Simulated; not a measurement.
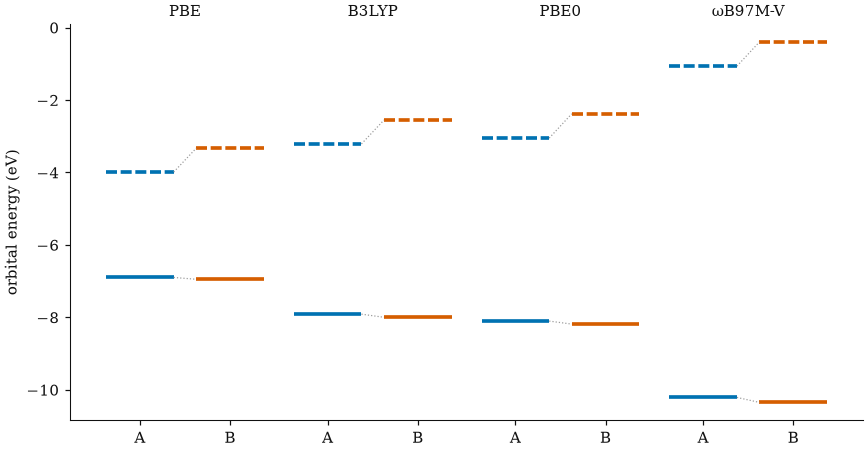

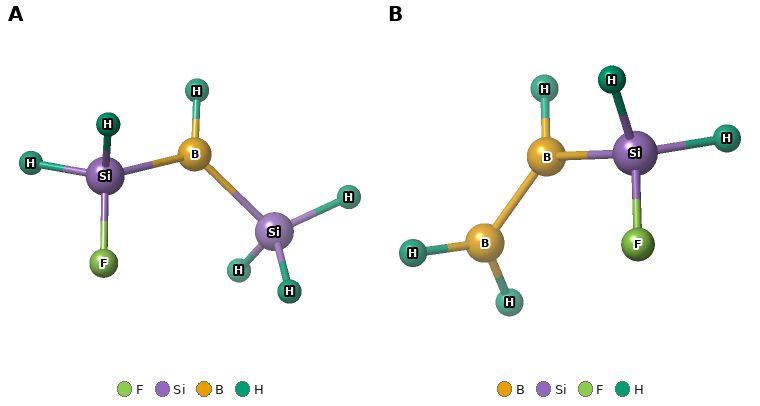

One change: A, BSi₂H₆F (SMILES F[SiH2]B[SiH3]), becomes B, B₂SiH₅F (SMILES BB[SiH2]F). SiH₃ on B is replaced by BH₂. HOMO (solid) and LUMO (dashed) computed in def2-TZVPP at PBE0-D4/def2-TZVP geometries, both minima by their frequencies, gas phase.

What does the change do to HOMO and LUMO?

Answer. PBE: the HOMO falls by 0.05 eV, the LUMO rises by 0.66 eV, and the separation goes from 2.91 to 3.62 eV. B3LYP: the HOMO falls by 0.09 eV, the LUMO rises by 0.66 eV, and the separation goes from 4.70 to 5.45 eV. PBE0: the HOMO falls by 0.08 eV, the LUMO rises by 0.67 eV, and the separation goes from 5.05 to 5.81 eV. ωB97M-V: the HOMO falls by 0.14 eV, the LUMO rises by 0.67 eV, and the separation goes from 9.15 to 9.95 eV.

Do the functionals agree on the effect?

Answer. They agree on the direction for both levels; the HOMO shift lies between −0.14 and −0.05 eV and the LUMO shift between 0.66 and 0.67 eV, while the separations themselves differ by up to 6.3 eV between functionals.

Note: one conformer of each flexible molecule.
